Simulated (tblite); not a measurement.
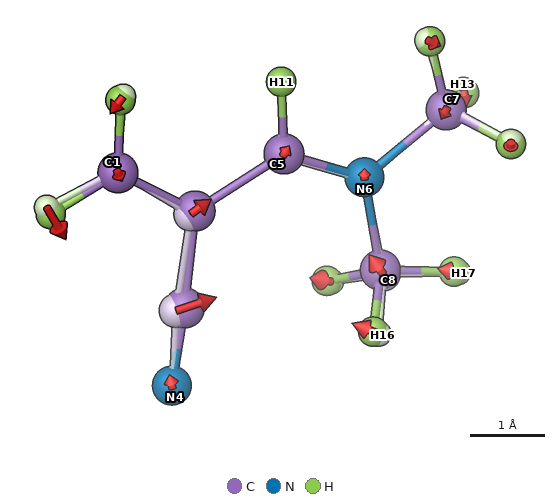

A relaxation of C₆H₉N₂ (charge +1). The starting structure is drawn faded, the final one solid; red arrows show the displacements, magnified 5 times. The two geometries are superimposed by the best rigid fit.

The picture is a ball-and-stick view, seen at a tilt.

Level of theory: GFN2-xTB geometry optimisation, gas phase (tblite). 

What happened in the run?

The energy falls by 0.189 eV in 29 geometry steps. The largest moves after the best rigid fit, 0.12 Å, are those of C and H atoms. By element the largest moves are H 0.12 Å, C 0.12 Å, N 0.04 Å. Near-neighbour distances that change, for instance: C–N 1.496 → 1.439 Å, C–C 1.484 → 1.442 Å, C–H 1.104 → 1.086 Å, C–N 1.303 → 1.287 Å. Among the angles between lasting bonds that change: H–C–H 112.9° → 107.7°, H–C–H 110.8° → 107.7°, C–C–N 174.2° → 177.1°.

Run time: the GFN2-xTB geometry optimisation behind this (17 atoms in its input) took 0.34 s (wall time) on one thread of Intel Xeon Platinum 8488C, with a peak memory of 0.18 GiB. The host was shared with other jobs, which can slow a run.
